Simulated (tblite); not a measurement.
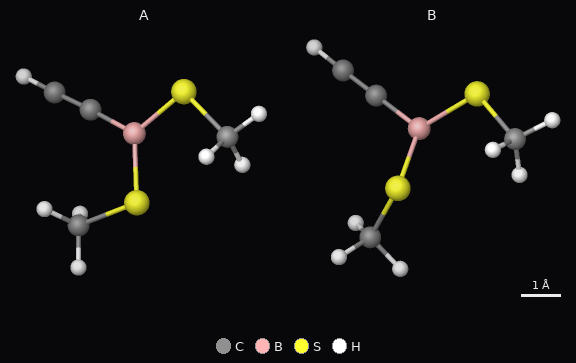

Two geometries of C₄H₇BS₂, drawn at one scale. One is the start of a relaxation, the other its converged end. The picture is a ball-and-stick view, seen from a free direction.

All numbers below come from GFN2-xTB geometry optimisation, gas phase (tblite 0.8.0). 

Which of the two is the end point?

Answer. Structure A is the relaxed one. The atom that moves furthest after the best rigid fit is an H atom (1.27 Å). Largest moves by element: H 1.27 Å, S 0.86 Å, C 0.58 Å, B 0.32 Å. Among the contacts that change: B–S 1.909 → 1.791 Å, B–S 1.864 → 1.802 Å, B–C 1.559 → 1.504 Å, C–H 1.139 → 1.086 Å. Among the angles between lasting bonds that change: B–S–C 113.7° → 102.6°, B–S–C 110.4° → 102.9°, S–B–S 114.5° → 121.0°. Groups turn about C–S by about 80°. Over 152 geometry steps the energy falls by 85.0 kJ/mol.

Time and hardware: the GFN2-xTB geometry optimisation behind this (14 atoms in its input) took 1.7 s (wall time) on one thread of Arm Neoverse N1, with a peak memory of 0.18 GiB. The host was shared, so the time is rough.
